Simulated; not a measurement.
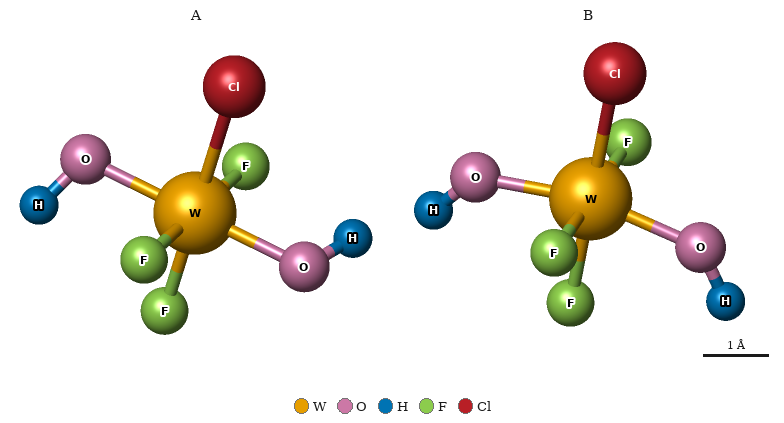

Two geometries of WH2O2ClF3, drawn at one scale. One is the start of a relaxation, the other its converged end. The picture is a ball-and-stick view, seen at a tilt.

Computed with an electronic-structure code, RKS B3LYP-D4/def2-SVP. Set-up: no spin polarisation; force threshold 0.02 eV/Å; at most 40 steps.

Q: Which geometry has the lower energy?

A: Structure B is the relaxed one. The run prepares the start of a later molecular dynamics calculation, from a guessed geometry. The energy falls by 0.672 eV in 11 accepted moves (12 points after the start). The largest force component goes from 2.3 to 0.0065 eV/Å. The line search rejected the trial step at point 8 of the run, counted from 0. The atom that moves furthest after the best rigid fit is an H atom (1.02 Å). Largest moves by element: H 1.02 Å, F 0.41 Å, O 0.36 Å, Cl 0.27 Å, W 0.25 Å. Some distances before and after: Cl–W 2.390 → 2.297 Å, O–W 1.940 → 1.866 Å, F–W 1.850 → 1.910 Å, H–O 1.010 → 0.968 Å. Among the angles between lasting bonds that change: W–O–H 109.5° → 132.4°, O–W–O 180.0° → 164.6°, O–W–Cl 90.0° → 97.7°.

Time and hardware: the B3LYP-D4/def2-SVP relaxation behind this (9 atoms in its input) took 46 s of wall time on 4 threads of Arm Neoverse V1, with a peak memory of 0.36 GiB. The host was shared with other jobs. The program was a development build.
